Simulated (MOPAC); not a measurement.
# Excited-state calculation of C₄H₁₂AlAs

The run: excited-state calculation of C₄H₁₂AlAs, SMILES CC[CH2][AlH][AsH]C. Method and program: PM6-D3H4, closed shell, dispersion D3H4, COSMO solvent benzene (MOPAC 23.2.5).

The geometry comes from this level: GFN2-xTB.

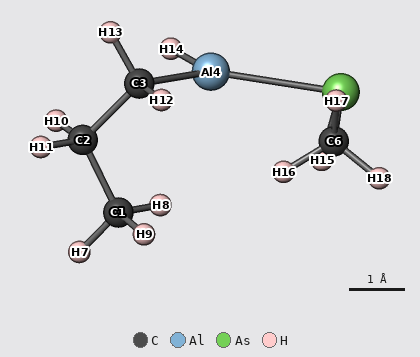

The input geometry (ball-and-stick view, seen at a tilt; atoms are numbered from 1 in the order of the input). Sticks mark near contacts.

Input file (run.mop)
```
PM6-D3H4 1SCF C.I.=(30,1) MECI ITRY=66 EPS=2.27 AUX(PRECISION=9) THREADS=1
C4H12AlAs

C      1.376150 1     1.068150 1    -0.876910 1
C      1.951490 1    -0.286340 1    -0.492240 1
C      0.989870 1    -1.049090 1     0.436590 1
Al    -0.735520 1    -1.317700 1    -0.555850 1
As    -2.968820 1    -0.564880 1     0.032980 1
C     -2.216800 1     0.615880 1     1.462950 1
H      2.021980 1     1.592610 1    -1.577960 1
H      0.396520 1     0.922260 1    -1.352380 1
H      1.238240 1     1.695690 1     0.002130 1
H      2.105690 1    -0.873980 1    -1.402660 1
H      2.928690 1    -0.147000 1    -0.018470 1
H      0.926270 1    -0.512850 1     1.396730 1
H      1.458070 1    -2.015150 1     0.683890 1
H     -0.473910 1    -2.082730 1    -1.894940 1
H     -2.748860 1     0.450630 1    -1.086650 1
H     -1.247420 1     1.033780 1     1.193530 1
H     -2.098580 1     0.034600 1     2.377310 1
H     -2.903070 1     1.436120 1     1.671940 1
```

Hardware: 1 thread of Arm Neoverse N1, 98 GiB of memory available, shared host.

Launched with:
```bash
mopac run.mop
```

Log
```
MOPAC v23.2.5
PM6-D3H4 CALCULATION RESULTS

 *  PM6-D3H4   - CORRECT DISPERSION AND HYDROGEN BOND TERMS USING THE D3H4 METHOD
 *  C.I.=(N,M) - 1 DOUBLY FILLED LEVELS USED IN A C.I. INVOLVING 30 M.O.'S
 *  EPS=2.27   - USE COSMO IMPLICIT SOLVATION MODEL
 *  1SCF       - DO 1 SCF AND THEN STOP
 *  THREADS=1  - MULTI-THREADING NOT USED
 *  ITRY=      - DO A MAXIMUM OF    66 ITERATIONS FOR SCF
 *  AUX        - OUTPUT AUXILIARY INFORMATION
 *  MECI       - M.E.C.I. WORKING TO BE PRINTED
 *
 *      Maximum size of open space = 29 M.O.s
 *      Size requested: 30
 *

          Maximum size of open space = 29 M.O.s
 *
 *  Errors detected in keywords.  Job stopped here to avoid wasting time.
 *

 *                                                                            *
 *     Error and normal termination messages reported in this calculation     *
 *                                                                            *
 * Maximum size of open space = 29 M.O.s                                      *
 * JOB ENDED NORMALLY                                                         *
 *                                                                            *

 TOTAL JOB TIME:             0.00 SECONDS

 == MOPAC DONE ==
```

What the run reported

```json
{"quantity": "outcome", "value": "refused by the program"}
```

Diagnosis

Some settings of this run were drawn to be unusual or wrong. The program refused the input: “Maximum size of open space = 29 M.O.s”
